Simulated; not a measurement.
**Run report: C₂H₇BF₂SSi, molecular dynamics (part 1 of 2)**

- system: C₂H₇BF₂SSi
- method: UKS revPBE-D4/STO-3G

It belongs to a series of runs on one base structure; here: dynamics from the start.

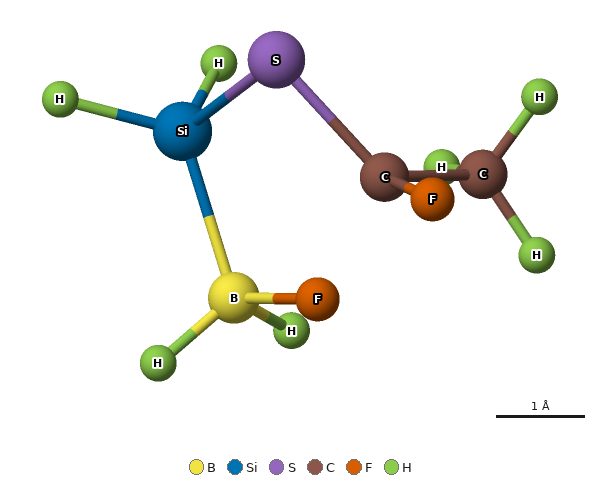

**Figure 1.** The input geometry (ball-and-stick view, seen at a tilt).

Input file
```yaml
crystal:
  periodic: [false, false, false]
  atoms:
    - { symbol: B, position_ang: [-1.366434, 0.837944, 0.337018] }
    - { symbol: Si, position_ang: [0.11189, 1.760408, -0.627443] }
    - { symbol: S, position_ang: [1.800446, 0.755728, 0.322131] }
    - { symbol: C, position_ang: [0.799254, -0.691786, 0.779342] }
    - { symbol: C, position_ang: [0.41446, -1.722215, -0.358647] }
    - { symbol: F, position_ang: [-0.642088, -0.174403, 1.2943] }
    - { symbol: F, position_ang: [1.26797, -1.345566, 1.904519] }
    - { symbol: H, position_ang: [-1.958095, 1.532916, 1.089565] }
    - { symbol: H, position_ang: [-2.054946, 0.177603, -0.363686] }
    - { symbol: H, position_ang: [0.248032, 1.558618, -2.07139] }
    - { symbol: H, position_ang: [0.373843, 3.178211, -0.392014] }
    - { symbol: H, position_ang: [1.340612, -2.209932, -0.724489] }
    - { symbol: H, position_ang: [-0.274846, -2.494302, 0.038607] }
    - { symbol: H, position_ang: [-0.073196, -1.192425, -1.199012] }
magnetization:
  spin_polarized: true
basis:
  gaussian: { orbitals: STO-3G }
hamiltonian:
  xc: revpbe
  dispersion: d4
md:
  timestep: 0.5
  n_steps: 75
  ensemble: nvt_langevin
  temperature: 300.0
  initial_velocities: maxwell_boltzmann
  seed: 623595
  friction: 0.05
```

Machine: 1 thread of AMD EPYC (Zen 3), 144 GiB of memory available, shared host.

Run as:
```bash
dft run input.yaml --threads 1 --pin off --max-ram 2048MiB --backend cpu --events-out ev --progress --plain --runs-dir out
```

Log
```
Engine: dft, x86_64-unknown-linux-gnu
Functional definition: revPBE
  parameter kappa = 1.245
  parameter beta = 0.06672455060314922
  exchange = pbe_x(kappa = kappa, mu = beta*pi^2/3)
  correlation = pbe_c(beta = beta)
724 factors; integrals over basis functions are off by at most 1.4e-5 eV
mean field evaluation 1: about -26680.0438 eV, gradient 2.1e1 eV
mean field evaluation 2: about -26666.7627 eV, gradient 5.0e1 eV
mean field evaluation 4: about -26683.0191 eV, gradient 2.2e0 eV
mean field evaluation 8: about -26682.9057 eV, gradient 6.8e-2 eV
mean field evaluation 16: about -26682.9057 eV, gradient 2.0e-5 eV
mean field -26682.90573324 eV, -980.5786993734 hartree, gradient 2.0e-5 eV, S^2 0.000000; 0 other end points of the search recorded, 0 dependent functions left out
the calculation of the forces begins
reference -26682.90576177 eV, -980.5787004220 hartree; 36, 36 occupied and 14, 14 virtual orbitals, 724 factors
md step     0: t =     0.00 fs  T =   278.6 K  F+E_penalty+E_count = -26684.08466305 eV  E_kin = 0.504114 eV  (27 SCF iters)
these checks for a lower state are left out or cut short: starts, cluster_reference, orbital_swaps, neighbouring_geometries, increment
724 factors; integrals over basis functions are off by at most 1.4e-5 eV
mean field -26682.89186874 eV, -980.5781898623 hartree, gradient 1.5e-5 eV, S^2 0.000000; 0 other end points of the search recorded, 0 dependent functions left out
the calculation of the forces begins
reference -26682.89189730 eV, -980.5781909119 hartree; 36, 36 occupied and 14, 14 virtual orbitals, 724 factors
md step     1: t =     0.50 fs  T =   278.2 K  F+E_penalty+E_count = -26684.07022476 eV  E_kin = 0.503365 eV  (29 SCF iters, 3 dispersion substeps)
[... from here on the SCF iterations and repeated set-up lines of each step are left out, up to the last step ...]
md step     2: t =     1.00 fs  T =   271.8 K  F+E_penalty+E_count = -26684.03092035 eV  E_kin = 0.491876 eV  (29 SCF iters, 3 dispersion substeps)
md step     3: t =     1.50 fs  T =   258.0 K  F+E_penalty+E_count = -26683.97393532 eV  E_kin = 0.466922 eV  (30 SCF iters, 3 dispersion substeps)
md step     4: t =     2.00 fs  T =   228.0 K  F+E_penalty+E_count = -26683.91111772 eV  E_kin = 0.412590 eV  (30 SCF iters, 3 dispersion substeps)
md step     5: t =     2.50 fs  T =   207.0 K  F+E_penalty+E_count = -26683.86129339 eV  E_kin = 0.374678 eV  (24 SCF iters, 3 dispersion substeps)
md step     6: t =     3.00 fs  T =   196.4 K  F+E_penalty+E_count = -26683.84056852 eV  E_kin = 0.355489 eV  (23 SCF iters, 3 dispersion substeps)
md step     7: t =     3.50 fs  T =   209.2 K  F+E_penalty+E_count = -26683.84835839 eV  E_kin = 0.378583 eV  (23 SCF iters, 3 dispersion substeps)
md step     8: t =     4.00 fs  T =   233.1 K  F+E_penalty+E_count = -26683.87631408 eV  E_kin = 0.421851 eV  (24 SCF iters, 3 dispersion substeps)
md step     9: t =     4.50 fs  T =   233.3 K  F+E_penalty+E_count = -26683.90772627 eV  E_kin = 0.422122 eV  (23 SCF iters, 3 dispersion substeps)
md step    10: t =     5.00 fs  T =   230.5 K  F+E_penalty+E_count = -26683.92186143 eV  E_kin = 0.417151 eV  (29 SCF iters, 3 dispersion substeps)
md step    11: t =     5.50 fs  T =   214.8 K  F+E_penalty+E_count = -26683.90645421 eV  E_kin = 0.388783 eV  (29 SCF iters, 3 dispersion substeps)
md step    12: t =     6.00 fs  T =   180.2 K  F+E_penalty+E_count = -26683.86398033 eV  E_kin = 0.326030 eV  (23 SCF iters, 3 dispersion substeps)
md step    13: t =     6.50 fs  T =   139.1 K  F+E_penalty+E_count = -26683.81044716 eV  E_kin = 0.251691 eV  (23 SCF iters, 3 dispersion substeps)
md step    14: t =     7.00 fs  T =   131.0 K  F+E_penalty+E_count = -26683.75874477 eV  E_kin = 0.236991 eV  (23 SCF iters, 3 dispersion substeps)
md step    15: t =     7.50 fs  T =   133.0 K  F+E_penalty+E_count = -26683.71671305 eV  E_kin = 0.240651 eV  (23 SCF iters, 3 dispersion substeps)
md step    16: t =     8.00 fs  T =   163.9 K  F+E_penalty+E_count = -26683.69044091 eV  E_kin = 0.296513 eV  (23 SCF iters, 3 dispersion substeps)
md step    17: t =     8.50 fs  T =   175.1 K  F+E_penalty+E_count = -26683.68257547 eV  E_kin = 0.316828 eV  (23 SCF iters, 3 dispersion substeps)
md step    18: t =     9.00 fs  T =   200.5 K  F+E_penalty+E_count = -26683.70510433 eV  E_kin = 0.362915 eV  (23 SCF iters, 3 dispersion substeps)
md step    19: t =     9.50 fs  T =   253.7 K  F+E_penalty+E_count = -26683.75466759 eV  E_kin = 0.459095 eV  (24 SCF iters, 3 dispersion substeps)
md step    20: t =    10.00 fs  T =   283.8 K  F+E_penalty+E_count = -26683.80335484 eV  E_kin = 0.513656 eV  (30 SCF iters, 3 dispersion substeps)
md step    21: t =    10.50 fs  T =   309.6 K  F+E_penalty+E_count = -26683.82821405 eV  E_kin = 0.560323 eV  (28 SCF iters, 3 dispersion substeps)
md step    22: t =    11.00 fs  T =   274.5 K  F+E_penalty+E_count = -26683.82339031 eV  E_kin = 0.496664 eV  (30 SCF iters, 3 dispersion substeps)
md step    23: t =    11.50 fs  T =   252.2 K  F+E_penalty+E_count = -26683.79280912 eV  E_kin = 0.456432 eV  (24 SCF iters, 3 dispersion substeps)
md step    24: t =    12.00 fs  T =   230.1 K  F+E_penalty+E_count = -26683.74705560 eV  E_kin = 0.416452 eV  (24 SCF iters, 3 dispersion substeps)
md step    25: t =    12.50 fs  T =   173.7 K  F+E_penalty+E_count = -26683.70512795 eV  E_kin = 0.314339 eV  (23 SCF iters, 3 dispersion substeps)
md step    26: t =    13.00 fs  T =   166.4 K  F+E_penalty+E_count = -26683.67698614 eV  E_kin = 0.301131 eV  (23 SCF iters, 3 dispersion substeps)
md step    27: t =    13.50 fs  T =   176.1 K  F+E_penalty+E_count = -26683.67030629 eV  E_kin = 0.318742 eV  (23 SCF iters, 3 dispersion substeps)
md step    28: t =    14.00 fs  T =   174.1 K  F+E_penalty+E_count = -26683.68691036 eV  E_kin = 0.315110 eV  (23 SCF iters, 3 dispersion substeps)
md step    29: t =    14.50 fs  T =   203.5 K  F+E_penalty+E_count = -26683.71459566 eV  E_kin = 0.368322 eV  (24 SCF iters, 3 dispersion substeps)
md step    30: t =    15.00 fs  T =   188.0 K  F+E_penalty+E_count = -26683.73878665 eV  E_kin = 0.340272 eV  (24 SCF iters, 3 dispersion substeps)
md step    31: t =    15.50 fs  T =   220.0 K  F+E_penalty+E_count = -26683.75418137 eV  E_kin = 0.398144 eV  (24 SCF iters, 3 dispersion substeps)
md step    32: t =    16.00 fs  T =   227.9 K  F+E_penalty+E_count = -26683.74933450 eV  E_kin = 0.412477 eV  (24 SCF iters, 3 dispersion substeps)
md step    33: t =    16.50 fs  T =   239.0 K  F+E_penalty+E_count = -26683.72122441 eV  E_kin = 0.432432 eV  (24 SCF iters, 3 dispersion substeps)
md step    34: t =    17.00 fs  T =   180.1 K  F+E_penalty+E_count = -26683.68935288 eV  E_kin = 0.325854 eV  (24 SCF iters, 3 dispersion substeps)
md step    35: t =    17.50 fs  T =   188.7 K  F+E_penalty+E_count = -26683.66981758 eV  E_kin = 0.341538 eV  (24 SCF iters, 3 dispersion substeps)
md step    36: t =    18.00 fs  T =   171.3 K  F+E_penalty+E_count = -26683.66462986 eV  E_kin = 0.309965 eV  (23 SCF iters, 3 dispersion substeps)
md step    37: t =    18.50 fs  T =   182.3 K  F+E_penalty+E_count = -26683.68378132 eV  E_kin = 0.329843 eV  (23 SCF iters, 3 dispersion substeps)
md step    38: t =    19.00 fs  T =   214.5 K  F+E_penalty+E_count = -26683.72001927 eV  E_kin = 0.388123 eV  (23 SCF iters, 3 dispersion substeps)
md step    39: t =    19.50 fs  T =   256.1 K  F+E_penalty+E_count = -26683.75657810 eV  E_kin = 0.463528 eV  (23 SCF iters, 3 dispersion substeps)
md step    40: t =    20.00 fs  T =   298.3 K  F+E_penalty+E_count = -26683.77861413 eV  E_kin = 0.539747 eV  (30 SCF iters, 3 dispersion substeps)
md step    41: t =    20.50 fs  T =   323.2 K  F+E_penalty+E_count = -26683.77843156 eV  E_kin = 0.584948 eV  (30 SCF iters, 3 dispersion substeps)
md step    42: t =    21.00 fs  T =   311.5 K  F+E_penalty+E_count = -26683.75633841 eV  E_kin = 0.563616 eV  (30 SCF iters, 3 dispersion substeps)
md step    43: t =    21.50 fs  T =   319.5 K  F+E_penalty+E_count = -26683.72510583 eV  E_kin = 0.578203 eV  (30 SCF iters, 3 dispersion substeps)
md step    44: t =    22.00 fs  T =   331.3 K  F+E_penalty+E_count = -26683.69805108 eV  E_kin = 0.599513 eV  (28 SCF iters, 3 dispersion substeps)
md step    45: t =    22.50 fs  T =   321.4 K  F+E_penalty+E_count = -26683.68257323 eV  E_kin = 0.581569 eV  (29 SCF iters, 3 dispersion substeps)
md step    46: t =    23.00 fs  T =   282.7 K  F+E_penalty+E_count = -26683.68308529 eV  E_kin = 0.511517 eV  (29 SCF iters, 3 dispersion substeps)
md step    47: t =    23.50 fs  T =   292.2 K  F+E_penalty+E_count = -26683.69017618 eV  E_kin = 0.528804 eV  (29 SCF iters, 3 dispersion substeps)
md step    48: t =    24.00 fs  T =   252.0 K  F+E_penalty+E_count = -26683.69091983 eV  E_kin = 0.455949 eV  (23 SCF iters, 3 dispersion substeps)
md step    49: t =    24.50 fs  T =   279.3 K  F+E_penalty+E_count = -26683.68423050 eV  E_kin = 0.505361 eV  (23 SCF iters, 3 dispersion substeps)
md step    50: t =    25.00 fs  T =   253.1 K  F+E_penalty+E_count = -26683.66676304 eV  E_kin = 0.457962 eV  (23 SCF iters, 3 dispersion substeps)
md step    51: t =    25.50 fs  T =   270.1 K  F+E_penalty+E_count = -26683.63970470 eV  E_kin = 0.488802 eV  (24 SCF iters, 3 dispersion substeps)
md step    52: t =    26.00 fs  T =   256.1 K  F+E_penalty+E_count = -26683.60770697 eV  E_kin = 0.463379 eV  (24 SCF iters, 3 dispersion substeps)
md step    53: t =    26.50 fs  T =   252.1 K  F+E_penalty+E_count = -26683.57909541 eV  E_kin = 0.456295 eV  (24 SCF iters, 3 dispersion substeps)
md step    54: t =    27.00 fs  T =   246.8 K  F+E_penalty+E_count = -26683.55703435 eV  E_kin = 0.446581 eV  (24 SCF iters, 3 dispersion substeps)
md step    55: t =    27.50 fs  T =   270.8 K  F+E_penalty+E_count = -26683.54008711 eV  E_kin = 0.489967 eV  (24 SCF iters, 3 dispersion substeps)
md step    56: t =    28.00 fs  T =   248.7 K  F+E_penalty+E_count = -26683.53263014 eV  E_kin = 0.450092 eV  (24 SCF iters, 3 dispersion substeps)
md step    57: t =    28.50 fs  T =   273.3 K  F+E_penalty+E_count = -26683.53803069 eV  E_kin = 0.494513 eV  (24 SCF iters, 3 dispersion substeps)
md step    58: t =    29.00 fs  T =   303.8 K  F+E_penalty+E_count = -26683.54912130 eV  E_kin = 0.549795 eV  (24 SCF iters, 3 dispersion substeps)
md step    59: t =    29.50 fs  T =   312.3 K  F+E_penalty+E_count = -26683.55985925 eV  E_kin = 0.565216 eV  (24 SCF iters, 3 dispersion substeps)
md step    60: t =    30.00 fs  T =   330.9 K  F+E_penalty+E_count = -26683.56955722 eV  E_kin = 0.598894 eV  (29 SCF iters, 3 dispersion substeps)
md step    61: t =    30.50 fs  T =   316.8 K  F+E_penalty+E_count = -26683.57565460 eV  E_kin = 0.573303 eV  (29 SCF iters, 3 dispersion substeps)
md step    62: t =    31.00 fs  T =   332.2 K  F+E_penalty+E_count = -26683.57405806 eV  E_kin = 0.601154 eV  (29 SCF iters, 3 dispersion substeps)
md step    63: t =    31.50 fs  T =   305.8 K  F+E_penalty+E_count = -26683.56249501 eV  E_kin = 0.553384 eV  (29 SCF iters, 3 dispersion substeps)
md step    64: t =    32.00 fs  T =   311.3 K  F+E_penalty+E_count = -26683.55058116 eV  E_kin = 0.563307 eV  (29 SCF iters, 3 dispersion substeps)
md step    65: t =    32.50 fs  T =   267.5 K  F+E_penalty+E_count = -26683.54670961 eV  E_kin = 0.484037 eV  (24 SCF iters, 3 dispersion substeps)
md step    66: t =    33.00 fs  T =   264.3 K  F+E_penalty+E_count = -26683.55133742 eV  E_kin = 0.478274 eV  (26 SCF iters, 3 dispersion substeps)
md step    67: t =    33.50 fs  T =   283.3 K  F+E_penalty+E_count = -26683.56463978 eV  E_kin = 0.512590 eV  (24 SCF iters, 3 dispersion substeps)
md step    68: t =    34.00 fs  T =   288.1 K  F+E_penalty+E_count = -26683.58563212 eV  E_kin = 0.521274 eV  (24 SCF iters, 3 dispersion substeps)
md step    69: t =    34.50 fs  T =   307.4 K  F+E_penalty+E_count = -26683.60807439 eV  E_kin = 0.556252 eV  (29 SCF iters, 3 dispersion substeps)
md step    70: t =    35.00 fs  T =   324.7 K  F+E_penalty+E_count = -26683.62721076 eV  E_kin = 0.587587 eV  (29 SCF iters, 3 dispersion substeps)
md step    71: t =    35.50 fs  T =   304.4 K  F+E_penalty+E_count = -26683.63505409 eV  E_kin = 0.550838 eV  (29 SCF iters, 3 dispersion substeps)
md step    72: t =    36.00 fs  T =   332.0 K  F+E_penalty+E_count = -26683.63063654 eV  E_kin = 0.600814 eV  (29 SCF iters, 3 dispersion substeps)
md step    73: t =    36.50 fs  T =   319.8 K  F+E_penalty+E_count = -26683.61759931 eV  E_kin = 0.578771 eV  (30 SCF iters, 3 dispersion substeps)
md step    74: t =    37.00 fs  T =   333.5 K  F+E_penalty+E_count = -26683.59677359 eV  E_kin = 0.603517 eV  (30 SCF iters, 3 dispersion substeps)
these checks for a lower state are left out or cut short: starts, cluster_reference, orbital_swaps, neighbouring_geometries, increment
724 factors; integrals over basis functions are off by at most 1.9e-5 eV
mean field evaluation 544: about -26682.3991 eV, gradient 1.8e-1 eV
mean field -26682.39941167 eV, -980.5600923989 hartree, gradient 1.6e-5 eV, S^2 0.000000; 0 other end points of the search recorded, 0 dependent functions left out
the calculation of the forces begins
reference -26682.39944037 eV, -980.5600934537 hartree; 36, 36 occupied and 14, 14 virtual orbitals, 724 factors
724 factors; integrals over basis functions are off by at most 1.9e-5 eV
mean field -26682.39941167 eV, -980.5600923989 hartree, gradient 1.6e-5 eV, S^2 0.000000; 1 other end points of the search recorded, 0 dependent functions left out
the calculation of the forces begins
reference -26682.39944037 eV, -980.5600934537 hartree; 36, 36 occupied and 14, 14 virtual orbitals, 724 factors
md step    75: t =    37.50 fs  T =   316.4 K  F+E_penalty+E_count = -26683.57127552 eV  E_kin = 0.572566 eV  (27 SCF iters, 3 dispersion substeps)
```

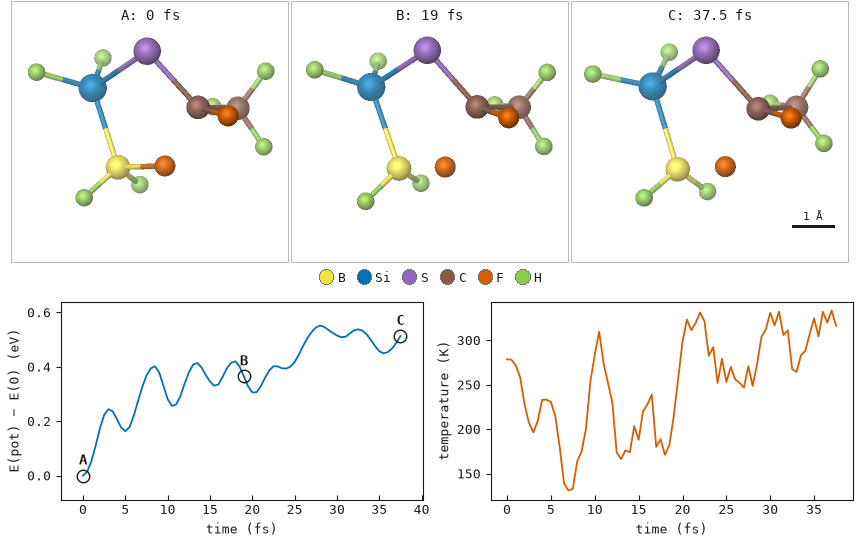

**Figure 2.** Frames of the molecular dynamics (ball-and-stick, seen at a tilt) above the curves, on which the letters mark them. The trajectory kept here has 76 frames over 37.5 fs. The temperature starts at 279 K, ranges from 131 to 334 K and averages 292 K over the second half. The potential energy ends 0.513 eV above its first value. After an unweighted best fit of the last frame on the first, the root-mean-square displacement is 0.13 Å, and H9 has moved furthest (0.29 Å).

```
Total energy: -26683.57130422 eV, -980.6031586559 hartree
Atom 0 at    -1.446450     0.879215     0.407188 Å, force     1.982254    -0.245303     0.733877 eV/Å
Atom 1 at     0.090109     1.751846    -0.671695 Å, force    -1.384963    -0.644853    -1.144602 eV/Å
Atom 2 at     1.765094     0.712085     0.184702 Å, force     0.292712    -0.618014     1.082037 eV/Å
Atom 3 at     0.730348    -0.728687     0.787261 Å, force    -0.553713     0.426381    -0.571493 eV/Å
Atom 4 at     0.267943    -1.707766    -0.385106 Å, force     0.349524     1.610852    -0.031603 eV/Å
Atom 5 at    -0.635421    -0.164797     1.385012 Å, force     0.592970     0.499574    -0.108636 eV/Å
Atom 6 at     1.211365    -1.467951     1.856328 Å, force     0.217650     0.481550    -0.176830 eV/Å
Atom 7 at    -1.909930     1.598611     1.208323 Å, force    -0.198599     0.311686     0.093836 eV/Å
Atom 8 at    -2.146318     0.048198     0.020424 Å, force    -0.900949     0.003792    -1.298474 eV/Å
Atom 9 at     0.256370     1.406428    -2.149676 Å, force    -0.400026     0.490866     1.138983 eV/Å
Atom 10 at     0.246757     3.224111    -0.555785 Å, force     0.195662    -0.589559     0.070176 eV/Å
Atom 11 at     1.181882    -2.126254    -0.787759 Å, force     0.841818    -0.727424    -0.339522 eV/Å
Atom 12 at    -0.367970    -2.481838     0.023575 Å, force    -0.780619    -0.738314     0.097763 eV/Å
Atom 13 at    -0.194060    -1.124031    -1.215012 Å, force    -0.253720    -0.261235     0.454489 eV/Å
Dipole moment:     0.391590    -0.404839    -0.004883 e Å
```

Cost: the revPBE-D4/STO-3G dynamics run behind this (14 atoms in its input) took 7.5 min on one thread of AMD EPYC 7R43 (Zen 3). The machine was shared, so the time is rough. The program was a development build.
